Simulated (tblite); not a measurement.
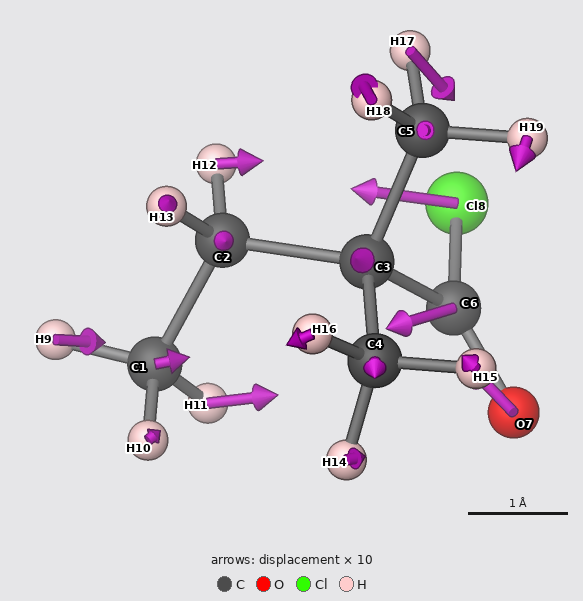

A relaxation of C₆H₁₁ClO. The starting structure is drawn; purple arrows show the displacements, magnified 10 times. The two geometries are superimposed by the best rigid fit.

Style: ball-and-stick. Shown from a free direction.

Level of theory: GFN2-xTB geometry optimisation, gas phase (tblite). 

**What happened in the run?**

The largest move after the best rigid fit is that of Cl8, 0.12 Å. Largest moves by element: Cl 0.12 Å, O 0.09 Å, C 0.09 Å, H 0.09 Å. Near-neighbour distances that change, for instance: C6–O7 1.230 → 1.184 Å, C3–C6 1.548 → 1.507 Å, C6–Cl8 1.745 → 1.778 Å, C4–H15 1.106 → 1.087 Å. Bond angles that change, for instance: C3–C6–O7 121.5° → 128.3°, O7–C6–Cl8 123.3° → 118.5°, C3–C4–H16 112.4° → 109.9°. After 40 geometry steps the energy has fallen by 4.60 kcal/mol.

The GFN2-xTB geometry optimisation behind this (19 atoms in its input) took 0.3 s on one thread of Arm Neoverse V1, with a peak memory of 0.18 GiB. The host was shared with other jobs.
